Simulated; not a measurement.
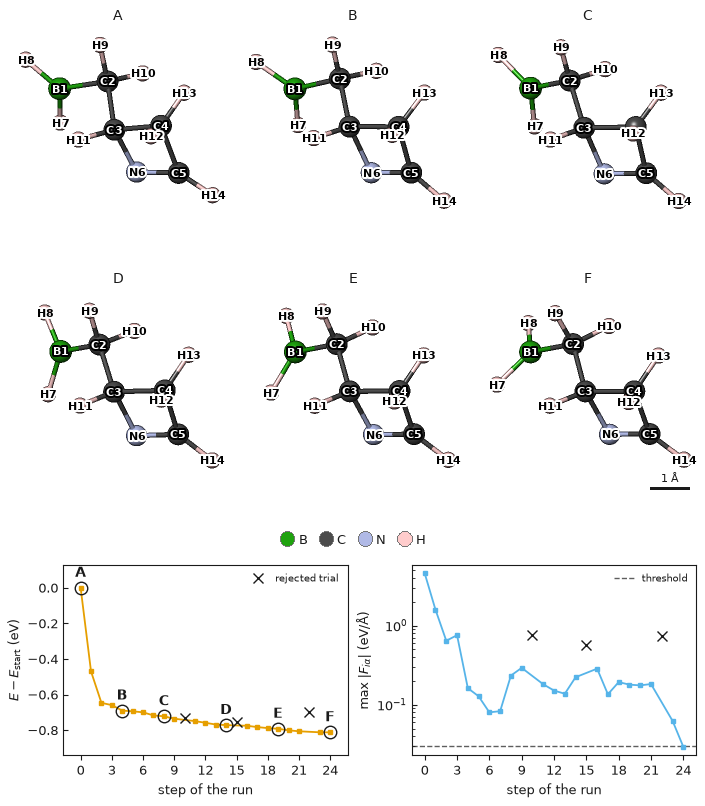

Frames of a relaxation of C₄H₈BN (coarse preliminary run), marked on the history of the run. Style: ball-and-stick. Shown from a free direction.

The start comes from a force field.

The calculation used an electronic-structure code, RKS PBE-D4/def2-SVP. Set-up: force threshold 0.03 eV/Å; at most 200 steps.

### Describe the path.

Over 21 accepted moves (24 points after the start) the energy falls by 0.812 eV. The largest force component goes from 4.5 to 0.029 eV/Å. The line search rejected the trial steps at points 10, 15, 22 of the run, counted from 0. The atom that moves furthest after the best rigid fit is H8 (1.38 Å). By element the largest moves are H 1.38 Å, C 0.13 Å, B 0.13 Å, N 0.11 Å. Among the contacts that change: C3–N6 1.418 → 1.505 Å, B1–H8 1.153 → 1.218 Å, C5–H14 1.048 → 1.109 Å, C3–C4 1.513 → 1.565 Å. Bond angles that change, for instance: H12–C4–H13 122.4° → 108.7°, N6–C5–H14 133.9° → 126.3°, C2–C3–C4 112.4° → 119.8°. Among other motions, torsion angles change about B1–C2 by about 90°. From step 0 to 4: H13 moves most (0.20 Å), energy −0.689 eV. From step 4 to 8: H8 moves most (0.42 Å), energy −0.032 eV. From step 8 to 14: H7 moves most (0.56 Å), energy −0.049 eV. From step 14 to 19: H7 moves most (0.42 Å), energy −0.021 eV. From step 19 to 24: H7 moves most (0.39 Å), energy −0.020 eV.

Time and hardware: a run of the calculation behind this (14 atoms in its input) needed 36 s on 4 threads of Arm Neoverse V2. The command was `dft run in.yaml --threads 4 --pin off --events-out ev --progress --plain --max-ram 10444MiB`. The host was shared with other jobs. The program was a development build.
